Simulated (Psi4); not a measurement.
**C3H7Br (1-bromopropane): BHLYP/def2-SVP**

What is the energy change on altering one bond length of C3H7Br (1-bromopropane) at BHLYP/def2-SVP? 

The results are computed with Psi4 1.11.

2 further runs of the same task are left out: 2 set aside as unsound or not needed.

## 1. The molecule

C3H7Br has 11 atoms, charge 0, and is taken as a singlet. SMILES: `CCCBr`. The shape is that of a PBE0-D4/def2-TZVP optimisation. This is one conformer, not always the lowest.

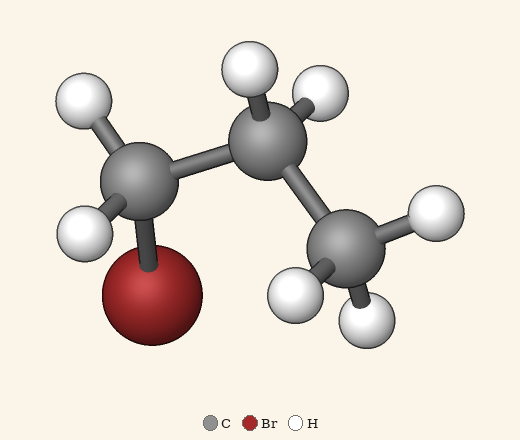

Viewed from a chosen angle; carbon grey, bromine red, hydrogen white.

## 2. A single-point energy at BHLYP/def2-SVP

Contents of c3h7br.json:

```json
{
 "schema_name": "qcschema_input",
 "schema_version": 1,
 "molecule": {
  "schema_name": "qcschema_molecule",
  "schema_version": 2,
  "symbols": ["C", "C", "C", "Br", "H", "H", "H", "H", "H", "H", "H"],
  "geometry": [-1.04955389, 2.22288484, 0.32994618, -0.43973927, -0.48792729, 1.03613683, 1.41956226, -1.76387036, -0.71148189, 0.08050233, -2.20190888, -4.12262651, -1.92846551, 2.32228443, -1.53370172, -2.34855163, 3.06419091, 1.6939505, 0.66027031, 3.38242079, 0.28534864, -2.16940559, -1.61533789, 1.131568, 0.40175577, -0.54461907, 2.93096522, 3.14544913, -0.66575051, -0.9439182, 1.89841886, -3.66115539, -0.08069131],
  "molecular_charge": 0,
  "molecular_multiplicity": 1,
  "fix_symmetry": "c1",
  "fix_com": true,
  "fix_orientation": true
 },
 "driver": "energy",
 "model": {
  "method": "bhhlyp",
  "basis": "def2-SVP"
 },
 "keywords": {
  "puream": true,
  "e_convergence": 1e-09,
  "d_convergence": 1e-08,
  "scf_type": "pk",
  "dft_radial_points": 99,
  "dft_spherical_points": 590,
  "scf_properties": ["WIBERG_LOWDIN_INDICES", "QUADRUPOLE", "MAYER_INDICES"]
 }
}
```

Run with:

```
$ psi4 --qcschema c3h7br.json -n 1 --memory 1600MB
```

stdout:

```text
[...]
  Running in c1 symmetry.
[...]
  Nuclear repulsion =  245.542620496683469
[...]
  Multiplicity = 1
[...]
  Nalpha       = 30
  Nbeta        = 30
[...]
    Number of basis functions: 109
[...]
   @RKS iter   1: -2691.81971701823159   -1.58822e+00   1.21042e-02 DIIS/ADIIS
[...]
   @RKS iter  11: -2692.20540580383567   -8.64020e-12   7.77588e-09 DIIS
[...]
    Orbital Energies [Eh]
    ---------------------
    Doubly Occupied:
       1A   -485.519045     2A    -63.469213     3A    -57.126234
       4A    -57.123479     5A    -57.123437     6A    -10.646528
       7A    -10.603681     8A    -10.586625     9A     -9.110507
      10A     -6.861706    11A     -6.850634    12A     -6.850446
      13A     -2.835748    14A     -2.832147    15A     -2.831985
      16A     -2.822246    17A     -2.822245    18A     -0.932840
      19A     -0.854356    20A     -0.766530    21A     -0.673048
      22A     -0.546631    23A     -0.536140    24A     -0.493392
      25A     -0.447224    26A     -0.430405    27A     -0.419000
      28A     -0.394415    29A     -0.325143    30A     -0.322897
[...]
  @RKS Final Energy: -2692.20540580383567
   => Energetics <=
    Nuclear Repulsion Energy =            245.5426204966834689
    One-Electron Energy =               -4229.3053517065500273
    Two-Electron Energy =                1347.9030364693369393
    DFT Exchange-Correlation Energy =     -56.3457110633064460
    Empirical Dispersion Energy =           0.0000000000000000
    VV10 Nonlocal Energy =                  0.0000000000000000
    Total Energy =                      -2692.2054058038356743
[...]
 Multipole Moments:
 ------------------------------------------------------------------------------------
     Multipole            Electronic (a.u.)      Nuclear  (a.u.)        Total (a.u.)
 ------------------------------------------------------------------------------------
 L = 1.  Multiply by 2.5417464519 to convert [e a0] to [Debye]
 Dipole X            :         -1.8457570            2.0586675            0.2129105
 Dipole Y            :         75.0999535          -74.9582544            0.1416991
 Dipole Z            :        137.6473283         -136.8808000            0.7665283
 Magnitude           :                                                    0.8080687
 L = 2.  Multiply by 1.3450342976 to convert [e a0^2] to [Debye ang]
 Quadrupole XX       :        -76.2867545           48.1235715          -28.1631830
 Quadrupole XY       :         48.7838487          -49.1389760           -0.3551273
[...]
```

The result, in JSON:

```text
{
 "driver": "energy",
 "model": {
  "method": "bhhlyp",
  "basis": "def2-SVP"
 },
 "success": true,
 "return_result": -2692.2054058038357,
 "properties": {
  "calcinfo_nbasis": 109,
  "calcinfo_nmo": 109,
  "calcinfo_nalpha": 30,
  "calcinfo_nbeta": 30,
  "calcinfo_natom": 11,
  "nuclear_repulsion_energy": 245.54262049668347,
  "return_energy": -2692.2054058038357,
  "scf_one_electron_energy": -4229.30535170655,
  "scf_two_electron_energy": 1347.903036469337,
  "scf_xc_energy": -56.345711063306446,
  "scf_dipole_moment": [0.21291047590725265, 0.14169907674924787, 0.7665282693106974],
  "scf_total_energy": -2692.2054058038357,
  "scf_iterations": 11
 }
}
```

Run time: 17 s. Hardware: 1 thread of Intel Xeon 6975P-C (Granite Rapids), shared host; peak memory 0.61 GiB.

## 3. The distorted shape: energy and forces at BHLYP/def2-SVP

Contents of job.py:

```python
import psi4

psi4.set_memory(1600000000)
psi4.set_num_threads(1)
psi4.set_output_file('psi4.out', False)

molecule = psi4.geometry("""
C
C 1 1.517095
C 2 3.3214 1 114.24409
Br 3 1.953006 2 112.50733 1 -65.46335
H 1 1.091639 2 111.02169 3 61.85437
H 1 1.091658 5 108.02313 2 -121.7945
H 1 1.093492 5 107.81839 6 -116.30075
H 2 1.093735 1 110.4347 5 -61.76618
H 2 1.097542 8 106.40599 1 118.99963
H 3 1.08946 4 105.25499 2 -122.40733
H 3 1.087957 10 109.36648 4 112.32961
symmetry c1
no_reorient
no_com
""")

psi4.set_options({
    'basis': 'def2-SVP',
    'puream': True,
    'e_convergence': 1e-09,
    'd_convergence': 1e-08,
    'scf_type': 'pk',
    'dft_radial_points': 99,
    'dft_spherical_points': 590,
})

e, wfn = psi4.gradient("bhhlyp", molecule=molecule, return_wfn=True)
psi4.oeprop(wfn, "MAYER_INDICES", "QUADRUPOLE", "DIPOLE", title="BHHLYP")
print('gradient / Eh bohr^-1')
print(e.np.round(6))
print(f'energy = {wfn.energy():.10f} Eh')
```

Run with:

```
$ python job.py
```

psi4.out, shortened:

```text
[...]
  Running in c1 symmetry.
[...]
  Nuclear repulsion =  198.297694857148457
[...]
  Multiplicity = 1
[...]
  Nalpha       = 30
  Nbeta        = 30
[...]
    Number of basis functions: 109
[...]
   @RKS iter   1: -2691.55137829924615   -2.04141e+00   1.21445e-02 DIIS/ADIIS
[...]
   @RKS iter  13: -2691.98485866524879   -5.00222e-12   6.28938e-09 DIIS
[...]
  @RKS Final Energy: -2691.98485866524879
   => Energetics <=
    Nuclear Repulsion Energy =            198.2976948571484570
    One-Electron Energy =               -4134.5619302682262060
    Two-Electron Energy =                1300.4985940454951105
    DFT Exchange-Correlation Energy =     -56.2192172996662975
    Empirical Dispersion Energy =           0.0000000000000000
    VV10 Nonlocal Energy =                  0.0000000000000000
    Total Energy =                      -2691.9848586652487938
[...]
  -Total Gradient:
     Atom            X                  Y                   Z
    ------   -----------------  -----------------  -----------------
       1        0.000759673937     0.032332595583    -0.017696525897
       2       -0.006765775025    -0.030569883181     0.021554294657
       3        0.017779720572     0.010577730098     0.004619584064
       4       -0.013816183277    -0.014825186151     0.000125072747
       5        0.001003192485    -0.001085948924     0.002241324492
       6        0.000032439223    -0.006848587579    -0.002698565723
       7       -0.000012247678    -0.001681458761     0.001489782037
       8        0.006494532229     0.019398011556    -0.010096911807
       9       -0.002552949835     0.019746481368    -0.009413719541
      10       -0.003357603244    -0.011538971144     0.009528820673
      11        0.000436165278    -0.015501812003     0.000342454020
[...]
```

The script printed:

```text
gradient / Eh bohr^-1
[[ 7.6000e-04  3.2333e-02 -1.7697e-02]
 [-6.7660e-03 -3.0570e-02  2.1554e-02]
 [ 1.7780e-02  1.0578e-02  4.6200e-03]
 [-1.3816e-02 -1.4825e-02  1.2500e-04]
 [ 1.0030e-03 -1.0860e-03  2.2410e-03]
 [ 3.2000e-05 -6.8490e-03 -2.6990e-03]
 [-1.2000e-05 -1.6810e-03  1.4900e-03]
 [ 6.4950e-03  1.9398e-02 -1.0097e-02]
 [-2.5530e-03  1.9746e-02 -9.4140e-03]
 [-3.3580e-03 -1.1539e-02  9.5290e-03]
 [ 4.3600e-04 -1.5502e-02  3.4200e-04]]
energy = -2691.9848586652 Eh
```

Run time: 21 s. Hardware: 1 thread of Intel Xeon 6975P-C (Granite Rapids), shared host; peak memory 0.6 GiB.

## 4. Summary of results

Level: BHLYP/def2-SVP.

| quantity | value |
| --- | --- |
| first shape: total energy | -2692.20541 Eh |
| first shape: dipole moment | 2.05 D |
| first shape: HOMO energy | -8.79 eV |
| first shape: LUMO energy | 1.63 eV |
| first shape: HOMO–LUMO gap | 10.42 eV |
| distorted shape: total energy | -2691.98486 Eh |
| distorted shape: dipole moment | 2.73 D |
| distorted shape: HOMO energy | -6.45 eV |
| distorted shape: LUMO energy | -2.71 eV |
| distorted shape: HOMO–LUMO gap | 3.74 eV |
| distorted shape: largest force on an atom | 1.955 eV/Å |
| energy change with the C2–C3 bond stretched from 1.510 to 3.321 Å | 6.001 eV |

In words: One bond (distorted shape) is far stretched, which a spin-restricted single reference describes badly; a broken-symmetry solution may lie lower. With the C2–C3 bond stretched from 1.510 to 3.321 Å the energy rises by 6.00 eV (579 kJ/mol). The first shape isn't relaxed at this level, so the change isn't measured from a minimum. A restricted reference can't describe the breaking bond well at this length.
